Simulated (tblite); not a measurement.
## Frequency calculation of C₆H₈B₂Cl₂S

The run: frequency calculation of C₆H₈B₂Cl₂S, SMILES CB(C)c1cc(B(Cl)Cl)cs1. Method and program: GFN2-xTB harmonic vibrations, gas phase (tblite 0.8.0).

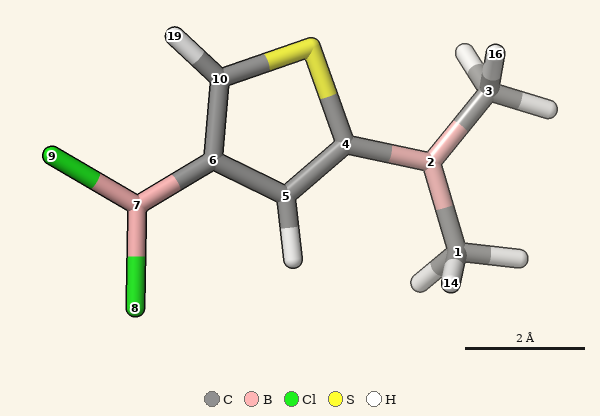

**Figure 1.** The input geometry (stick view, seen at a tilt; atoms are numbered from 1 in the order of the input). Bond lengths as drawn: B–C 1.54 to 1.58 Å, B–Cl 1.72 to 1.73 Å, C–C 1.37 to 1.42 Å, C–H 1.07 to 1.09 Å and C–S 1.70 to 1.75 Å.

Input file
```
{"job": {"kind": "ir", "xc": "GFN2-xTB", "basis": "xTB"}, "charge": 0, "multiplicity": 1}
C     -2.086400    -1.471270    -0.128979
B     -1.617780    -0.002467     0.203854
C     -2.627655     1.130206     0.628600
C     -0.114750     0.337377     0.109959
C      0.933139    -0.472590    -0.233638
C      2.214722     0.145823    -0.226849
B      3.539489    -0.558230    -0.571164
Cl     3.564942    -2.224392    -1.012162
Cl     5.039198     0.297675    -0.524727
C      2.097641     1.473255     0.137341
S      0.500678     1.941578     0.459407
H     -1.601106    -2.194306     0.525313
H     -3.159496    -1.615204    -0.036909
H     -1.803777    -1.751950    -1.142691
H     -2.368737     1.532226     1.607564
H     -2.572424     1.975178    -0.056917
H     -3.664211     0.807267     0.669020
H      0.801944    -1.508053    -0.492212
H      2.895151     2.185617     0.227618
```

The first line tells a small driver script what to run in tblite; the rest is the geometry in Å.

Run on 2 CPU threads, shared host.

Launch command:
```bash
OMP_NUM_THREADS=2 python <driver script> task.json out
```

Log
```
mode    cm-1     km/mol
  1     -89.0      1.29
  2      10.9      1.43
  3      31.4      0.14
  4      47.6      2.32
  5      70.9      0.72
  6      91.3      0.14
  7     137.3      0.47
  8     152.5      0.90
  9     187.7      1.78
 10     248.7      1.27
 11     297.1      0.94
 12     347.4      0.74
 13     349.3      0.41
 14     380.1      0.27
 15     406.3     13.76
 16     485.2      4.23
 17     498.2      0.00
 18     600.9     12.11
 19     646.3     13.77
 20     697.6      0.02
 21     713.5     43.09
 22     759.7     94.88
 23     767.9      2.74
 24     789.6     10.54
 25     843.0      2.95
 26     878.0      0.23
 27     885.5    123.51
 28     897.9     11.34
 29     945.5     37.29
 30    1012.2     41.71
 31    1127.8    140.28
 32    1142.4    141.04
 33    1160.4    127.60
 34    1193.8    263.01
 35    1336.0     23.17
 36    1382.1     55.57
 37    1391.0     12.71
 38    1405.6    135.01
 39    1482.5      0.75
 40    1486.5      2.27
 41    1488.6      6.34
 42    1492.6      7.66
 43    1506.0    285.69
 44    3004.0      5.59
 45    3007.5     41.15
 46    3020.1     26.98
 47    3020.9     13.81
 48    3046.2      5.57
 49    3051.0     74.95
 50    3134.6      8.79
 51    3151.5      2.06
```

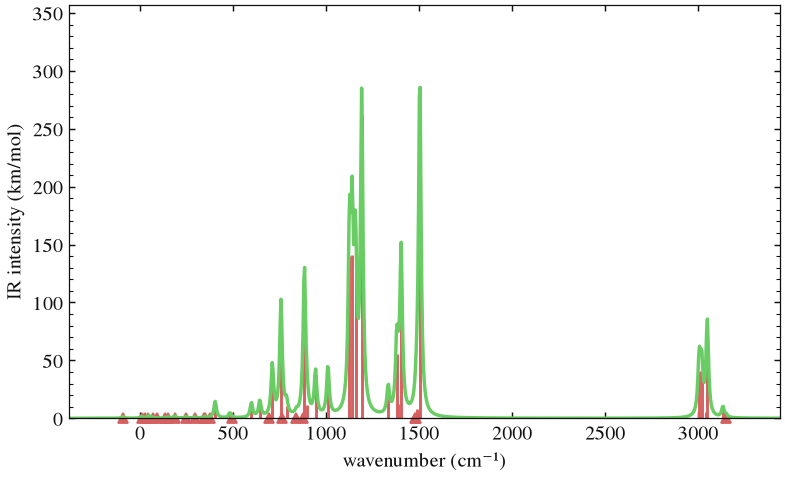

**Figure 2.** Harmonic infrared spectrum, unscaled: sticks (degenerate modes added up, dark ones marked on the axis) with a Lorentzian envelope of 16 cm⁻¹ full width, scaled to the tallest stick; imaginary modes are drawn at negative wavenumbers. 51 modes from 89i to 3152 cm⁻¹, 1 imaginary beyond 8i (89i cm⁻¹): not a clean minimum; so soft a mode can be a shallow saddle, an incomplete relaxation or noise of the force constants. The strongest line is at 1506 cm⁻¹ (286 km/mol).

Results in brief

```json
{"quantity": "outcome", "value": "converged"}
{"quantity": "total energy", "value": "−864.9873 eV"}
{"quantity": "zero-point energy", "value": "80.3570 kcal/mol"}
{"quantity": "wall time", "value": "1.3 s (CPU time 2.6 s)"}
{"quantity": "peak memory", "value": "0.18 GiB"}
```

Hardware used: 2 threads of Intel Xeon 6975P-C. The machine was shared with other jobs.
